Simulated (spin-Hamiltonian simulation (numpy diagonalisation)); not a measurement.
# Mn⁴⁺: spin levels against field

Levels of a spin Hamiltonian for Mn⁴⁺ with the field along x. Spin S = 3/2; g = 1.9859, 1.9895 and 1.9909 along x, y and z; D = −467 MHz.

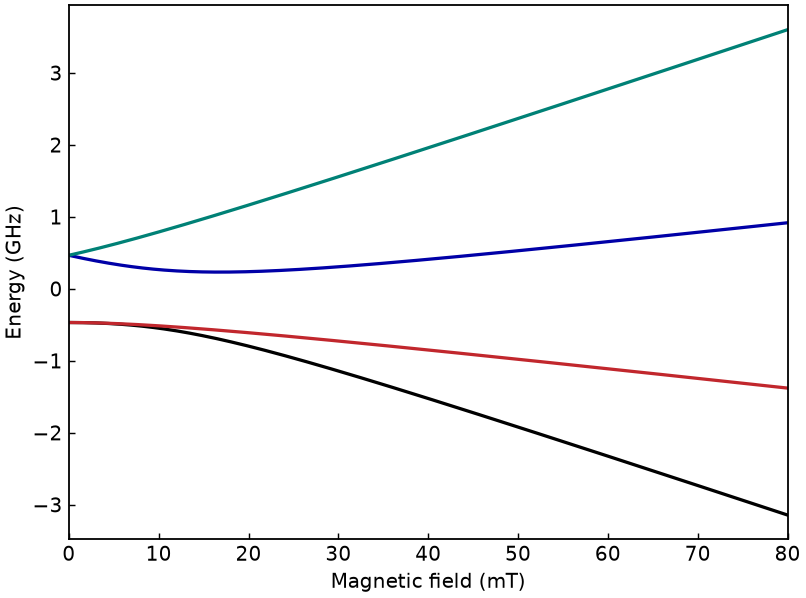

The diagram has 4 levels: 2S + 1 = 4 for the electron spin; the nucleus is left out. At zero field they fall into two groups, 934 MHz apart. The splitting is the zero-field splitting of the electron spin. Levels 2 and 3, counted from below, come closest at 11.3 mT, where 779 MHz still part them.

Values given without a source come from calculations.
